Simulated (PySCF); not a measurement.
# C4H7ClO: runs on many settings, part 2 of 2

PySCF 2.14.0. Atoms count from 0. The steps go on from the part before.

## 6. Indirect couplings: LDA/6-311G**

Job settings and geometry (Å):

```
{"job": {"kind": "j", "xc": "LDA", "basis": "6-311G**", "scf": {"guess": "vsap"}}, "charge": 0, "multiplicity": 1}
C     -1.922785     0.873018     0.488801
O     -0.552060     0.676067     0.256078
C     -0.163779    -0.667490     0.394504
C      1.300891    -0.834814     0.138027
C      2.099657     0.170039    -0.172390
Cl     3.778315    -0.040596    -0.462882
H     -2.201450     0.578234     1.508516
H     -2.109930     1.936076     0.355061
H     -2.534256     0.302176    -0.221498
H     -0.728568    -1.302976    -0.310845
H     -0.394379    -1.029284     1.412458
H      1.670557    -1.846080     0.225203
H      1.753400     1.186117    -0.264537
```

With the program's defaults for keys left out, this is: LDA/6-311G** indirect spin-spin coupling, non-relativistic, gas phase.

What it wrote:

```text
final grid: 105392 points
cycle   1  E = -669.7655931362  dE =  1.697e+01  |g| = 6.887e+00  |ddm| = 2.770e+01
cycle   2  E = -633.4510729443  dE =  3.631e+01  |g| = 1.263e+01  |ddm| = 2.983e+01
cycle   3  E = -675.7655169813  dE = -4.231e+01  |g| = 5.859e+00  |ddm| = 1.040e+01
cycle   4  E = -687.3001798611  dE = -1.153e+01  |g| = 2.178e+00  |ddm| = 5.695e+00
cycle   5  E = -687.6503252463  dE = -3.501e-01  |g| = 2.092e+00  |ddm| = 3.797e+00
cycle   6  E = -688.5878427008  dE = -9.375e-01  |g| = 3.673e-01  |ddm| = 2.197e+00
cycle   7  E = -688.5973961089  dE = -9.553e-03  |g| = 2.789e-01  |ddm| = 3.960e-01
cycle   8  E = -688.6123449664  dE = -1.495e-02  |g| = 6.413e-02  |ddm| = 1.964e-01
cycle   9  E = -688.6131915144  dE = -8.465e-04  |g| = 2.233e-02  |ddm| = 6.869e-02
cycle  10  E = -688.6131714050  dE =  2.011e-05  |g| = 2.361e-02  |ddm| = 5.119e-02
cycle  11  E = -688.6133238536  dE = -1.524e-04  |g| = 6.485e-03  |ddm| = 2.287e-02
cycle  12  E = -688.6133334026  dE = -9.549e-06  |g| = 9.927e-04  |ddm| = 6.455e-03
cycle  13  E = -688.6133336862  dE = -2.836e-07  |g| = 2.272e-04  |ddm| = 1.404e-03
cycle  14  E = -688.6133336938  dE = -7.669e-09  |g| = 1.394e-04  |ddm| = 2.549e-04
cycle  15  E = -688.6133336981  dE = -4.303e-09  |g| = 3.095e-05  |ddm| = 1.093e-04
cycle  16  E = -688.6133336984  dE = -2.748e-10  |g| = 3.336e-06  |ddm| = 3.928e-05
converged SCF energy = -688.6133336984

Indirect spin-spin couplings (Hz)
  i      j    bonds     total        FC       PSO       DSO        SD
  0 C    1 O    1     27.388    28.140    -0.642    -0.110         -
  0 C    2 C    2     -0.615    -0.222    -0.357    -0.036         -
  0 C    3 C    3      4.756     4.799     0.044    -0.087         -
  0 C    4 C    4     -0.380    -0.342     0.017    -0.055         -
  0 C    6 H    1     97.471    96.252     0.421     0.799         -
  0 C    7 H    1    102.064   100.929     0.375     0.760         -
  0 C    8 H    1     97.424    96.204     0.421     0.799         -
  0 C    9 H    3      2.009     2.060    -0.019    -0.032         -
  0 C   10 H    3      1.993     2.043    -0.018    -0.033         -
  0 C   11 H    4      0.389     0.433     0.313    -0.357         -
  1 O    2 C    1     26.829    26.876     0.087    -0.134         -
  1 O    3 C    2     -5.659    -5.977     0.335    -0.018         -
  1 O    4 C    3     -6.451    -6.626     0.216    -0.041         -
  1 O    6 H    2     -1.003    -0.368    -0.783     0.148         -
  1 O    7 H    2    -10.724   -10.000    -0.799     0.076         -
  1 O    8 H    2     -1.005    -0.371    -0.783     0.148         -
  1 O    9 H    2     -1.487    -0.969    -0.623     0.105         -
  1 O   10 H    2     -1.490    -0.973    -0.622     0.105         -
  1 O   11 H    3     -5.708    -5.834    -0.112     0.238         -
  2 C    3 C    1     28.403    29.692    -1.547     0.258         -
  2 C    4 C    2      1.423     1.452    -0.037     0.008         -
  2 C    6 H    3      2.107     2.176    -0.060    -0.009         -
  2 C    7 H    3     10.873    11.015     0.461    -0.603         -
  2 C    8 H    3      2.124     2.193    -0.061    -0.009         -
  2 C    9 H    1     99.526    98.262     0.181     1.083         -
  2 C   10 H    1     99.496    98.232     0.182     1.083         -
  2 C   11 H    2      7.808     7.932    -0.010    -0.114         -
  2 C   12 H    3      3.132     3.076     0.038     0.018         -
  3 C    4 C    1     69.500    77.756    -8.506     0.251         -
  3 C    6 H    4     -0.304    -0.251     0.182    -0.235         -
  3 C    7 H    4      0.402     0.489     0.237    -0.324         -
  3 C    8 H    4     -0.302    -0.249     0.182    -0.235         -
  3 C    9 H    2     -1.772    -1.691    -0.063    -0.018         -
  3 C   10 H    2     -1.787    -1.707    -0.063    -0.017         -
  3 C   11 H    1    114.267   112.746     0.522     0.998         -
  3 C   12 H    2      5.816     7.173    -1.004    -0.353         -
  4 C    9 H    3      1.494     1.563     0.215    -0.285         -
  4 C   10 H    3      1.456     1.525     0.213    -0.283         -
  4 C   11 H    2     -3.096    -1.629    -1.128    -0.339         -
  4 C   12 H    1    147.301   146.392    -0.223     1.132         -
  6 H    7 H    2     -6.694    -6.402     2.276    -2.568         -
  6 H    8 H    2     -4.513    -4.282     2.152    -2.383         -
  6 H    9 H    4      0.452     0.579     0.571    -0.698         -
  6 H   10 H    4      0.325     0.095    -1.271     1.500         -
  6 H   11 H    5     -0.198    -0.076     0.839    -0.961         -
  7 H    8 H    2     -6.705    -6.413     2.275    -2.567         -
  7 H    9 H    4     -0.643    -0.301     1.516    -1.858         -
  7 H   10 H    4     -0.646    -0.303     1.517    -1.859         -
  8 H    9 H    4      0.326     0.095    -1.277     1.508         -
  8 H   10 H    4      0.453     0.580     0.572    -0.699         -
  8 H   11 H    5     -0.198    -0.076     0.837    -0.959         -
  9 H   10 H    2    -10.179   -10.119     1.646    -1.706         -
  9 H   11 H    3      1.859     1.769     0.361    -0.271         -
  9 H   12 H    4     -1.719    -1.577     1.078    -1.219         -
 10 H   11 H    3      1.838     1.749     0.364    -0.276         -
 10 H   12 H    4     -1.724    -1.584     1.071    -1.211         -
 11 H   12 H    3      7.302     8.058     2.308    -3.064         -
```

Wall time 14 s (1 thread of AMD EPYC 7R13, shared host); peak memory 0.54 GiB.

The basis is not made for couplings: without tight functions at the nuclei these values are rough.

Couplings of 1 Hz or more, nine at most for each number of bonds, with means over like pairs (isotopes 13C, 1H, 17O):

```csv
pair,bonds,J (Hz),Fermi contact (Hz),dihedral (°)
C4–H12,1,147.3,146.4,–
C3–H11,1,114.3,112.7,–
C2–H9,1,99.5,98.2,–
C0–H6,1,99.0,97.8,–
C3–C4,1,69.5,77.8,–
C2–C3,1,28.4,29.7,–
C0–O1,1,27.4,28.1,–
O1–C2,1,26.8,26.9,–
H9–H10,2,-10.2,-10.1,–
C2–H11,2,7.8,7.9,–
H6–H7,2,-6.0,-5.7,–
C3–H12,2,5.8,7.2,–
O1–C3,2,-5.7,-6.0,–
O1–H6,2,-4.2,-3.6,–
C4–H11,2,-3.1,-1.6,–
C3–H9,2,-1.8,-1.7,–
O1–H9,2,-1.5,-1.0,–
H11–H12,3,7.3,8.1,-180
O1–C4,3,-6.5,-6.6,0
O1–H11,3,-5.7,-5.8,-180
C2–H6,3,5.0,5.1,–
C0–C3,3,4.8,4.8,180
C2–H12,3,3.1,3.1,0
C0–H9,3,2.0,2.1,59
H9–H11,3,1.8,1.8,-58
C4–H9,3,1.5,1.5,122
H9–H12,4,-1.7,-1.6,–
```

The spin-dipole term was not solved, so all couplings lack that part.

The response was solved for the nuclei of C, H alone, so couplings that need other nuclei can be missing.

Quadrupole couplings from the field gradients of the same density:

```csv
atom,isotope,eQq/h (MHz),η
Cl5,35Cl,-63.2,0.15
O1,17O,11.9,0.96
```

Joined with the shifts from before (PBE0/pcSseg-1, unscaled), the couplings predict the line list below for 500 MHz. Couplings to quadrupolar nuclei are left out.

¹H NMR δ 6.36 (dt, J = 7.3, 1.7 Hz, 1H), 5.96 (dt, J = 7.3, 1.8 Hz, 1H), 4.10 (t, J = 1.8 Hz, 2H), 3.59 (s, 3H). The letters are first-order; like nuclei with unlike couplings give more lines.

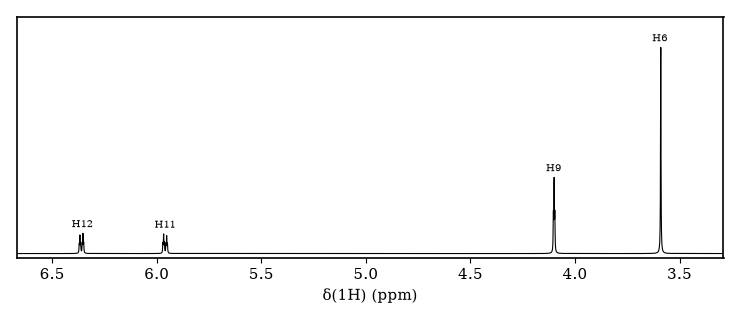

Simulated proton spectrum at 500 MHz, by exact diagonalisation of each spin system; lines 1.2 Hz wide, exchangeable protons uncoupled.

## 7. Run by run: NMR shifts

Shifts (ppm) of some atoms, chosen among heavy atoms and hydrogens apart, means over like atoms, with basis size and wall time:

```csv
run,C3,C4,C2,C0,H9,H6,O1,functions,time
PBE0/pcSseg-1,136.6,131.0,76.1,61.4,4.10,3.59,17.7,144,12 s
PBE/6-311G**,133.2,126.7,79.1,62.3,4.26,3.63,38.0,158,16 s
```

## 8. Comparing the runs: electronic excitations

Excitations and ground-state properties, with basis size and wall time:

```csv
run,lowest singlet (eV),brightest (eV),f,gap (eV),α (Å³),μ (D),functions,time
PBE0/def2-SVPD,6.48,6.57,0.296,7.17,10.43,2.99,186,15 s
OLYP/def2-SVPD,5.46,6.36,0.266,5.04,10.76,2.84,186,25 s
```

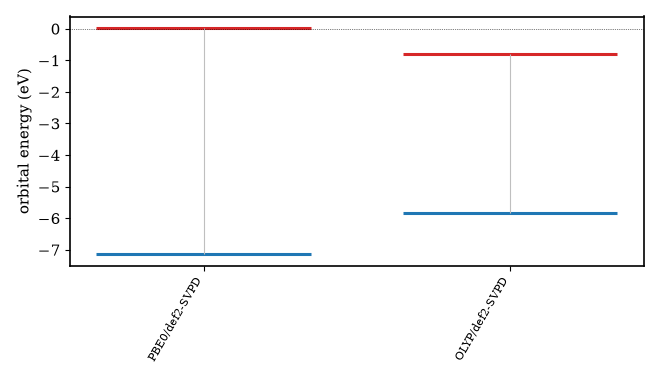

HOMO (blue) and LUMO (red) run by run.

## 9. Summary of results

This closing draws on all 2 parts.

| quantity | value |
| --- | --- |
| ¹³C shifts against TMS (PBE0/pcSseg-1) | 136.6, 131.0, 76.1, 61.4 ppm |
| ¹H shifts against TMS (PBE0/pcSseg-1, means over atoms taken as alike) | 6.36, 5.96, 4.10, 3.59 ppm |
| ¹⁷O shifts against H2O (PBE0/pcSseg-1) | 17.7 ppm |
| ³⁵Cl shifts against HCl (PBE0/pcSseg-1) | 191 ppm |
| lowest singlet (PBE0/def2-SVPD) | 6.48 eV (191 nm), f = 0.000 |
| brightest single state of those computed | state 2, 6.57 eV, f = 0.296 |
| lowest triplet | 4.16 eV |
| largest coupling of the table (LDA/6-311G**) | ¹J(C,H) C4–H12, 147.3 Hz |
| range of the shift of O1 | 17.7 to 38.0 ppm |
| range of the lowest singlet | 5.46 to 6.48 eV |

In words: Single values in the summary come from the first run of each kind that ended normally (PBE0/pcSseg-1; PBE0/def2-SVPD; LDA/6-311G**), which need not be the best level. At PBE0/pcSseg-1: Shielding is most anisotropic at Cl5 (span 446 ppm, paramagnetic term -385 ppm). The lowest singlet, at 6.48 eV, is HOMO→LUMO+1 0.75, HOMO→LUMO+2 0.20 and is dark; of the 6 states computed, the strongest absorption comes from state 2 at 6.57 eV. The lowest triplet lies 2.32 eV below the lowest singlet (triplets in Tamm-Dancoff, singlets in full TDDFT). In the run at LDA/6-311G**, the largest coupling of the table is C4–H12, 147.3 Hz, of which the Fermi-contact term gives 146.4 Hz. Couplings across rotatable bonds belong to this one conformer; where others are populated, the observed values are averages. Among the atoms with a shift in every run: Across the 2 runs the shift of O1 moves most, between 17.7 (PBE0/pcSseg-1) and 38.0 ppm (PBE/6-311G**). Part of that comes from the computed reference. The lowest singlet runs from 5.46 eV (OLYP/def2-SVPD) to 6.48 eV (PBE0/def2-SVPD), while the orbital gap spans 5.04 to 7.17 eV. The lowest state need not be the same one in every run. The runs solved for a few states only, so the brightest column depends on that window. Couplings from bases without tight functions are rough.
